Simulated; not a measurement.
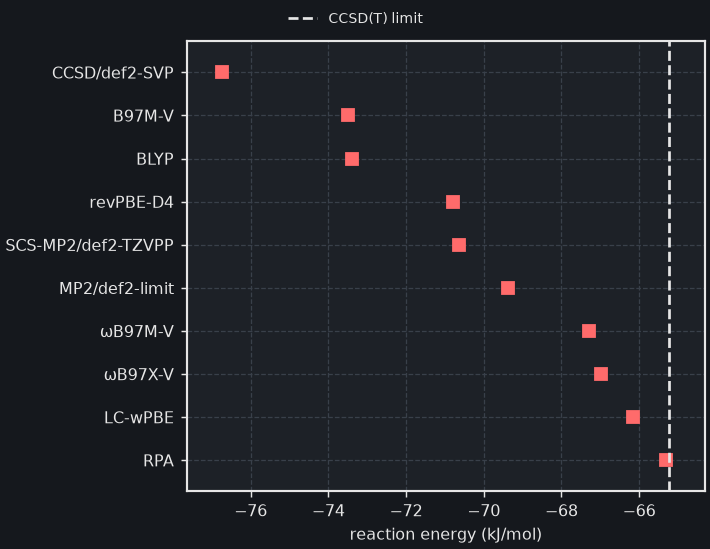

Electronic reaction energy of C₂H₅BF₂ (CCB(F)F) + HCl (Cl) → BClF₂ (FB(F)Cl) + C₂H₆ (CC) (SMILES in brackets) at several levels (functionals in def2-TZVPP unless a basis is named), isolated molecules at PBE0-D4 triple-zeta geometries, minima by their frequencies, no zero-point or thermal terms. The line is frozen-core CCSD(T) at the basis limit (MP2 extrapolated from triple and quadruple zeta, plus CCSD(T) less MP2 in a smaller set). RPA holds a correlation term that converges slowly with the basis, so part of the distance to the limit is basis error. No dispersion term is added to BLYP and LC-wPBE. The distance of CCSD/def2-SVP and SCS-MP2/def2-TZVPP to the limit includes basis error.

What do zero-point energy and temperature add?

Zero-point change 9.6 kJ/mol; at 298.15 K and 1 bar the CCSD(T) limit plus thermal terms gives an enthalpy of reaction of −58.3 and a free energy of −55.9 kJ/mol (harmonic PBE0-D4 modes, ideal gas).

What range do the values span, the line included?

From −76.7 kJ/mol (CCSD/def2-SVP) to −65.2 kJ/mol (CCSD(T) limit).

Known limits of this run: one conformer of each flexible molecule.
